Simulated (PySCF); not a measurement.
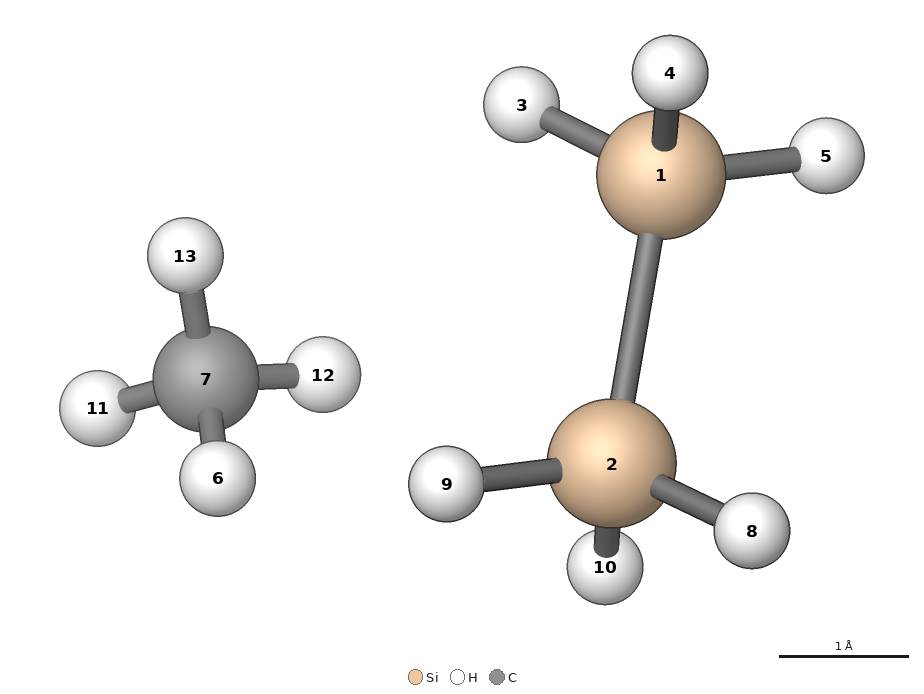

The atoms are numbered. The computed structure is the end point of a PBE0-D4/def2-TZVP optimisation. No frequency run is at hand to confirm it as a minimum.

Give the bond lengths.

| bond | length (Å) |
| --- | --- |
| Si1–Si2 | 2.339 |
| Si1–H3 | 1.487 |
| Si1–H4 | 1.488 |
| Si1–H5 | 1.488 |
| Si2–H8 | 1.488 |
| Si2–H9 | 1.488 |
| Si2–H10 | 1.487 |
| H6–C7 | 1.090 |
| C7–H11 | 1.090 |
| C7–H12 | 1.090 |
| C7–H13 | 1.090 |

The PBE0-D4/def2-TZVP run behind this (13 atoms in its input) took 8.2 min of wall time on 4 threads of Arm Neoverse V2. The host was shared, so the time is rough.
